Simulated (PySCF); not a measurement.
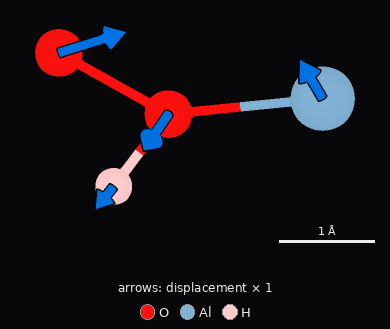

A relaxation of AlHO$_{2}$. The starting structure is drawn; blue arrows show the displacements, at their true length. The two geometries are superimposed by the best rigid fit.

Style: ball-and-stick. Shown face on.

It is one of the separated reactants of a reaction.

Computed with RKS PBE-D4/def2-SVP, density fitting (PySCF). 

Which element moves most?

Answer. Oxygen: up to 0.81 Å, against 0.53 Å for aluminium.

What happened in the run?

Answer. The largest move after the best rigid fit is that of an O atom, 0.81 Å. By element the largest moves are O 0.81 Å, Al 0.53 Å, H 0.34 Å. Among the contacts that change: Al–O 2.838 → 1.827 Å, Al–O 1.666 → 2.171 Å, O–O 1.320 → 1.501 Å, H–O 0.954 → 0.982 Å. New bonds form, among them: Al–O (2.84 → 1.83 Å). Among the angles between lasting bonds that change: O–O–Al 143.5° → 56.2°, O–O–H 82.2° → 100.8°, Al–O–H 132.1° → 114.7°. Over 40 geometry steps the energy falls by 325.8 kJ/mol. Cost: 100 s on 2 threads of AMD EPYC 9B45, on a shared host.
